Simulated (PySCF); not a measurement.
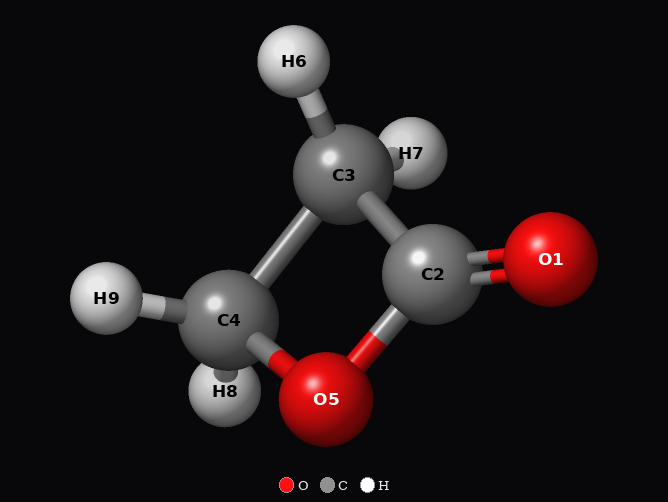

The geometry was computed by an optimisation with GFN2-xTB. No frequency run is at hand to confirm it as a minimum. Method: B3LYP/pcJ-1 indirect spin-spin coupling, non-relativistic, gas phase (PySCF 2.14.0). Isotopes: 13C, 1H, 17O.

Give the spin–spin coupling constants of these pairs, with the number of bonds between them: C2/C3, C3/H6, C4/O5, O1/O5, C2/C4, C2/H6, C4/H7, O5/H8, O1/H6, C2/H9, H7/H8.

```tsv
pair	bonds apart	J (Hz)
C2, C3	1	43.6
C3, H6	1	146.8
C4, O5	1	13.0
O1, O5	2	−5.0
C2, C4	2	−10.1
C2, H6	2	−6.2
C4, H7	2	−2.5
O5, H8	2	−7.0
O1, H6	3	−0.6
C2, H9	3	3.6
H7, H8	3	7.2
```

Time and hardware: the B3LYP/pcJ-1 indirect spin-spin coupling run behind this (9 atoms in its input) needed 17 s of wall time on one thread (processor not recorded).
